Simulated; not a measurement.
Cl₃HOTi

Input

```
crystal:
  periodic: [false, false, false]
  atoms:
    - {symbol: Ti, position_ang: [-0.206067, 0.296064, 0.077173]}
    - {symbol: Cl, position_ang: [-2.117785, -0.306061, -0.777535]}
    - {symbol: O, position_ang: [1.038411, -0.790018, -0.484967]}
    - {symbol: H, position_ang: [1.348261, -1.694872, -0.538683]}
    - {symbol: Cl, position_ang: [0.282081, 2.333654, -0.523697]}
    - {symbol: Cl, position_ang: [-0.345002, 0.161334, 2.247609]}
basis:
  gaussian: {orbitals: def2-TZVPP}
hamiltonian: {xc: pbe0, dispersion: d4}
output: {orbitals: {seedname: orbitals}}
```

Command:

```sh
dft run in.yaml --threads 8 --pin off --events-out ev --progress --plain --max-ram 19148MiB
```

The reactant side of a reaction path; geometry: PBE0-D4/def2-TZVP.

Computed with RKS PBE0-D4/def2-TZVPP.

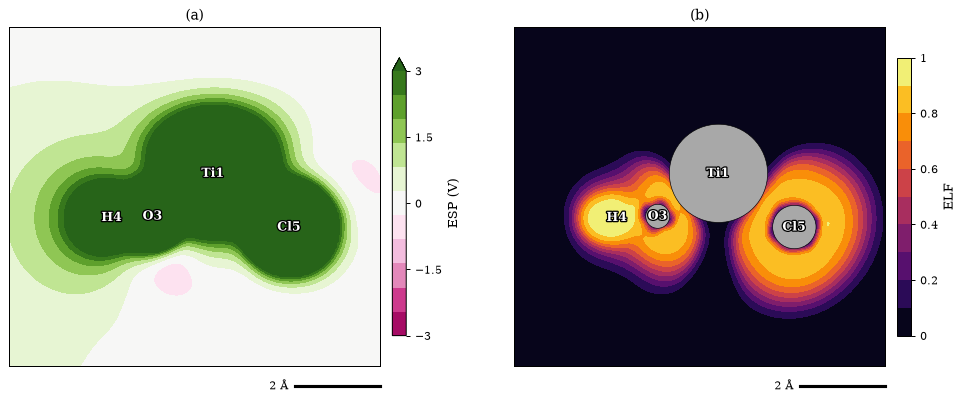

Figure 1. (a) molecular electrostatic potential; (b) ELF on the plane of atoms Ti1, O3 and H4. Grey discs cover the atomic cores in the ELF map.

**What does the map show?**

The plane passes through Ti, O, H and Cl nuclei. Ti–O (1.74 Å): the ELF peaks at about 0.85 in the valence shell of O, 0.5 Å from its nucleus, and drops to about 0.25 between the two atoms. Ti–Cl (2.18 Å): the ELF peaks at about 0.85 in the valence shell of Cl, 0.8 Å from its nucleus, and is about 0.45 at the midpoint. O–H (0.96 Å): the ELF climbs to about 1 towards the hydrogen, as it does in any bond to H (an ordinary covalent bond to hydrogen). In this plane, outside the dense part of the molecule, the potential is most negative (−0.5 V) near O3.

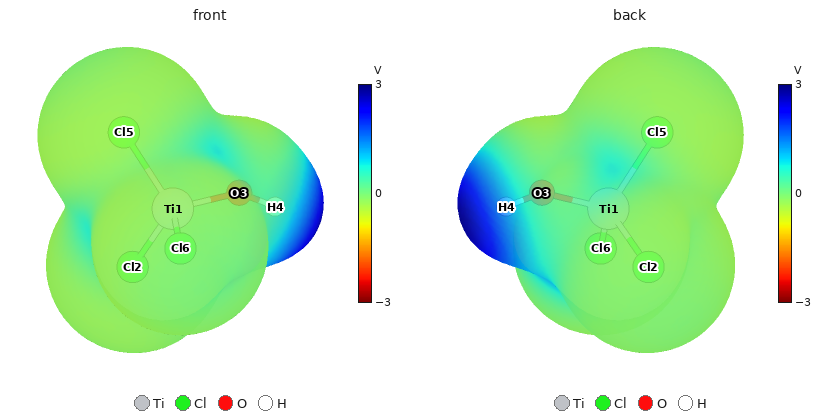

Figure 2. The molecular electrostatic potential painted on the density surface at 0.001 e/bohr³, seen from the front and from behind; the colour scale runs from red (negative) to blue (positive).

**Describe the electrostatic potential map.**

The most negative region (about −0.3 V) lies over Cl2, O3, Cl5 and Cl6, the most positive (about +2.8 V) over H4.

Cost: the PBE0-D4/def2-TZVPP run behind this (6 atoms in its input) took 2.7 s on 8 threads of Arm Neoverse V1. The host was shared, so the time is rough. The program was a development build.
